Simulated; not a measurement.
# CH3AlOS: what the fields show

```yaml
atoms:
  - { symbol: O, position_ang: [0.9722, 0.0629, 0.5732] }
  - { symbol: C, position_ang: [0.8511, -0.9698, -0.1439] }
  - { symbol: S, position_ang: [-0.5409, -1.1971, -1.0584] }
  - { symbol: Al, position_ang: [-0.6973, 0.8535, 0.1455] }
  - { symbol: H, position_ang: [1.6672, -1.6987, -0.1505] }
  - { symbol: H, position_ang: [-1.6916, 0.7637, 1.3696] }
  - { symbol: H, position_ang: [-0.4996, 2.1174, -0.7812] }
```

Geometry: PBE0-D4/def2-TZVP.

All numbers below come from RKS PBE0-D4/def2-TZVPP.

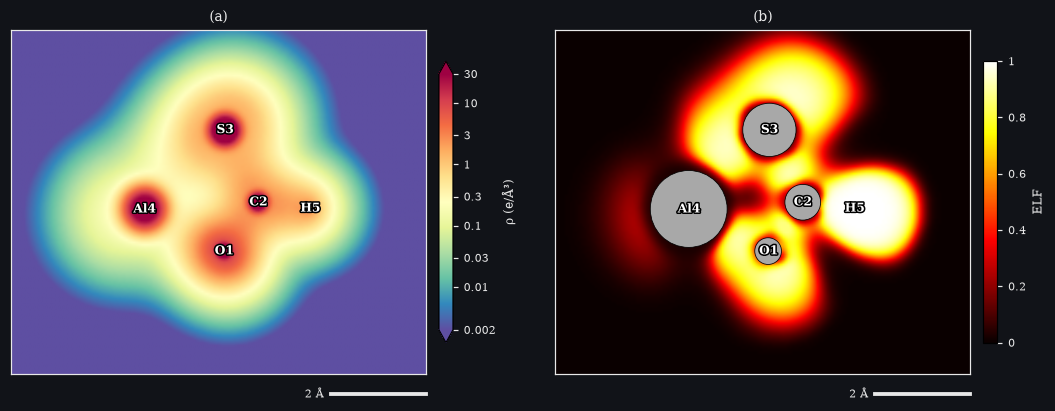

Figure 1. (a) total electron density; (b) ELF on the plane of atoms O1, Al4 and S3. Grey discs cover the atomic cores in the ELF map.

**Read the bonding off the picture.**

- The plane passes through O, C, S, Al and H nuclei.
- C–O (1.26 Å): ρ at the midpoint is about 3 e/Å³; the ELF peaks at about 0.85 between the atoms, as expected for a polar covalent bond.
- C–S (1.68 Å): the density is about 1.6 e/Å³ at the midpoint; the ELF peaks at about 0.90 between the atoms: a covalent bond.
- Al–O (1.90 Å): ρ is about 0.6 e/Å³ halfway; the ELF peaks at about 0.90 in the valence shell of O, 0.6 Å from its nucleus, and is about 0.55 at the midpoint.
- Al–S (2.38 Å): ρ at the midpoint is about 0.48 e/Å³; the ELF peaks at about 0.85 in the valence shell of S, 1.0 Å from its nucleus, and is about 0.85 at the midpoint.
- C–H (1.09 Å): ρ at the midpoint is about 2.1 e/Å³; the ELF climbs to about 1 towards the hydrogen, as it does in any bond to H: a covalent bond by its length.
- The ELF also peaks beside O1 and S3, away from the bonds: lone-pair regions.

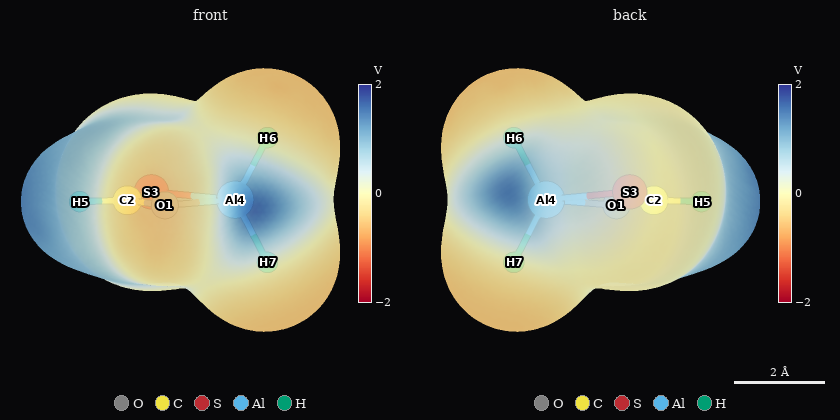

Figure 2. The molecular electrostatic potential painted on the density surface at 0.001 e/bohr³, seen from the front and from behind; red is negative and blue positive.

**Which sites attract a positive test charge, and which a negative one?**

A positive charge is drawn to the negative regions and a negative charge to the positive ones. The most negative region (about −0.6 V, or −14 kcal/mol for a unit charge) lies over O1, H6 and H7, the most positive (about +1.6 V, or +37 kcal/mol for a unit charge) over Al4.

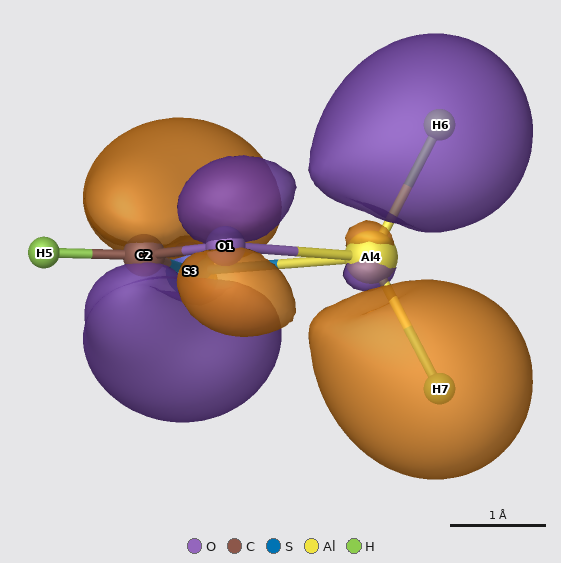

Figure 3. The HOMO at ±0.1 Å⁻³ᐟ² (orange and purple are the two phases), seen across its widest extent.

**Where does this orbital lie, and at what energy?**

It lies mainly on S3 (about 30 %), Al4 (about 20 %), H7 (about 15 %), H6 (about 15 %), C2 (about 5 %) and O1 (about 5 %). Its energy is −8.25 eV.

Cost: the PBE0-D4/def2-TZVPP single point behind this (7 atoms in its input) needed 1.4 s on 2 threads of Intel Xeon 6975P-C. Launch command: `dft run in.yaml --threads 2 --pin off --events-out ev --progress --plain --max-ram 4352MiB`. The host was shared, so the time is rough. The program was a development build.
